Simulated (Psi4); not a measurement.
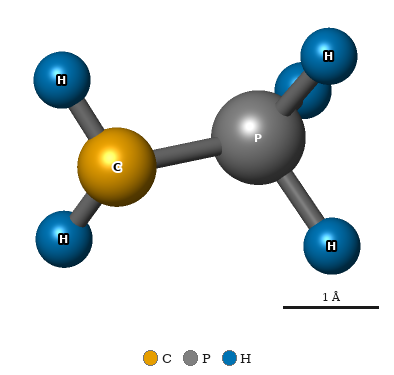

Fig. 1: The structure as given in the input (ball-and-stick view, seen at a tilt). Bond lengths as drawn: C–H 1.09 Å, C–P 1.69 Å and H–P 1.38 to 1.43 Å.

## CH₅P (charge +1): single-point calculation

System: CH₅P, charge +1.
Method: SCS-OMP2/6-31+G*, RHF (Psi4 1.11).

The geometry comes from this level: GFN2-xTB.

### Input (job.in)
```
memory 1600 mb

molecule {
  1 1
  C
  P 1 1.692278
  H 1 1.088158 2 110.94032
  H 1 1.088102 3 111.44754 2 123.9721
  H 2 1.426383 1 137.61834 4 -62.18258
  H 2 1.380269 5 96.20418 1 -128.47534
  H 2 1.379894 6 102.01022 5 97.71342
  units angstrom
  no_reorient
  no_com
}

set {
  basis 6-31+G*
  mp2_type conv
}

result = energy('scs-omp2')
```

Hardware: 1 thread of AMD EPYC (Zen 3), 24 GiB of memory available, shared host.

Launch command:
```bash
psi4 -n 1 job.in job.out
```

### Output
```
Psi4 1.11 release

qcelemental.exceptions.ValidationError: Inconsistent or unspecified chg/mult: sys chg: None, frag chg: [1.0], sys mult: None, frag mult: [1]

Printing out the relevant lines from the Psithon --> Python processed input file:
    from psi4.driver.wrapper_database import database, db, DB_RGT, DB_RXN
    from psi4.driver.wrapper_autofrag import auto_fragments
    psi4_io = core.IOManager.shared_object()
    core.set_memory_bytes(1600000000)

--> geometry("""
      1 1
      C
      P 1 1.692278
      H 1 1.088158 2 110.94032
      H 1 1.088102 3 111.44754 2 123.9721

!----------------------------------------------------------------------------------!
!                                                                                  !
!  Inconsistent or unspecified chg/mult: sys chg: None, frag chg: [1.0], sys mult: !
!     None, frag mult: [1]                                                         !
!                                                                                  !
!----------------------------------------------------------------------------------!

    Psi4 run time: 0:00:00.00
```

### Outcome

| quantity | value |
| --- | --- |
| outcome | refused by the program |

### Diagnosis

Some settings of this run were drawn to be unusual or wrong (charge set to 1 (from 0)). The program refused the input: “Inconsistent or unspecified chg/mult: sys chg: None, frag chg: [1.0], sys mult: None, frag mult: [1]”

Cost: the Psi4 run behind this (7 atoms in its input) lasted 1 s of wall time on one thread of AMD EPYC 7B13 (Zen 3). The machine was shared, so the time is rough.
